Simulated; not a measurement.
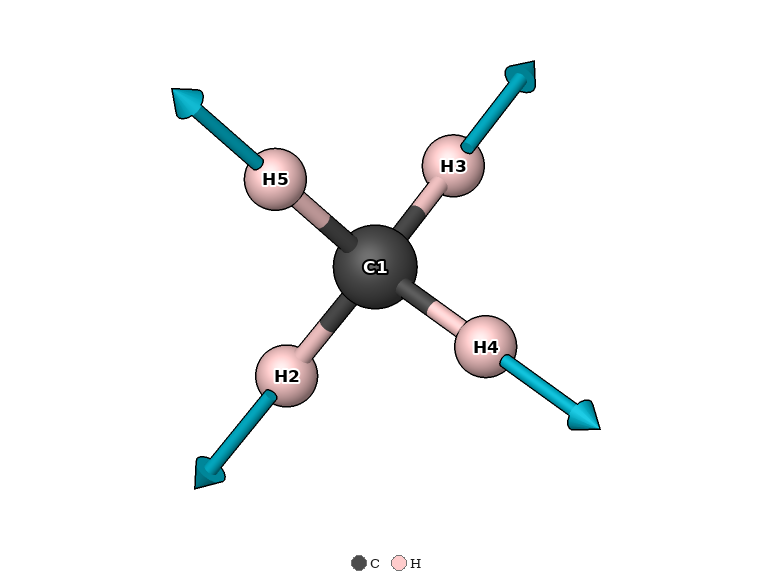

The arrows show one normal mode. Harmonic vibrations computed with RKS PBE0-D4/def2-TZVP at a stationary point of the same level.

Question: Describe the motion.

Answer: Mostly in-phase stretching of 4 C–H bonds.

Question: Estimate its harmonic wavenumber.

Answer: 3047 cm⁻¹; it is mode 6 of 9 counted from the lowest.

Run time: the PBE0-D4/def2-TZVP vibrational analysis behind this (5 atoms in its input) took 1 s of wall time on 8 threads of Arm Neoverse V2. The host was shared, and the program was a development build.
